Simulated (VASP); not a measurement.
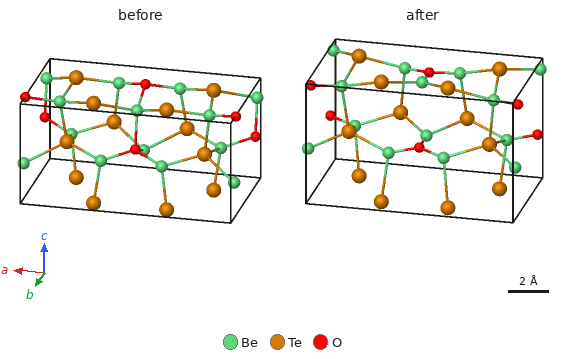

The structure of solid Be$_{3}$Te$_{2}$O (a generated structure, set up in Cmc2_1) before (left) and after (right) a relaxation, at one scale.

Style: ball-and-stick. Shown: the conventional cell (2 times the calculation's cell), from a free direction. Lengths and directions refer to the drawn axes.

The run lets cell and atoms move.

All numbers below come from Kohn-Sham DFT of a periodic cell, PBE, VASP PAW PBE potentials, recommended (VASP 6.6.1).

The input:
```
PREC = Normal ; ENCUT = 520
EDIFF = 1E-4 ; ISMEAR = 0
SIGMA = 0.15 ; LREAL = Auto
LASPH = True ; NELM = 60
ALGO = Fast ; ISIF = 3
LWAVE = False ; LCHARG = False
GGA = PE ; IBRION = 2
NSW = 24 ; EDIFFG = -0.08
```

Run as
```bash
cat potpaw_PBE.64/Be/POTCAR potpaw_PBE.64/Te/POTCAR potpaw_PBE.64/O/POTCAR > POTCAR
mpirun -np 1 vasp_std > vasp.out
```

What changed between the two?

Answer. The relaxation stopped without meeting its thresholds, so the last structure isn't shown to be converged. The largest moves relative to the cell, 0.58 Å, are those of Be atoms. By element the largest moves are Be 0.58 Å, O 0.43 Å, Te 0.18 Å. The volume changes by +16.8 %, with a 11.020 → 10.836 Å (−1.7 %), b 6.330 → 6.274 Å (−0.9 %), c 5.470 → 6.558 Å (+19.9 %). Among the contacts that change: Be–O 2.021 → 3.393 Å, Te–Te 3.369 → 3.928 Å, Te–Te 3.429 → 3.930 Å, Be–O 1.945 → 1.520 Å. Bond angles that change, for instance: Te–Be–O 114.4° → 132.1°, Te–Be–O 120.4° → 133.4°, Be–Te–Be 119.2° → 106.6°. The space group stays Cmc2_1 (No. 36). After 23 geometry steps the energy has fallen by 355 meV per atom. Largest force component: 2.4 eV/Å at the start, 0.58 eV/Å at the end. Pressure: 6.36 GPa at the start and −0.76 GPa at the end. The volume changes by over a tenth within one run on a fixed set of plane waves, so the end point should be relaxed again from the new cell. It ran on 1 thread of Intel(R) Xeon(R) Platinum 8259CL CPU @ 2.50GHz (Skylake/Cascade Lake), on a shared host.

Time and hardware: the PBE cell relaxation behind this (12 atoms in its input) lasted 7.5 min of wall time on one MPI rank of Intel Xeon Platinum 8259CL (Skylake/Cascade Lake). The machine was shared with other jobs, which can slow a run.
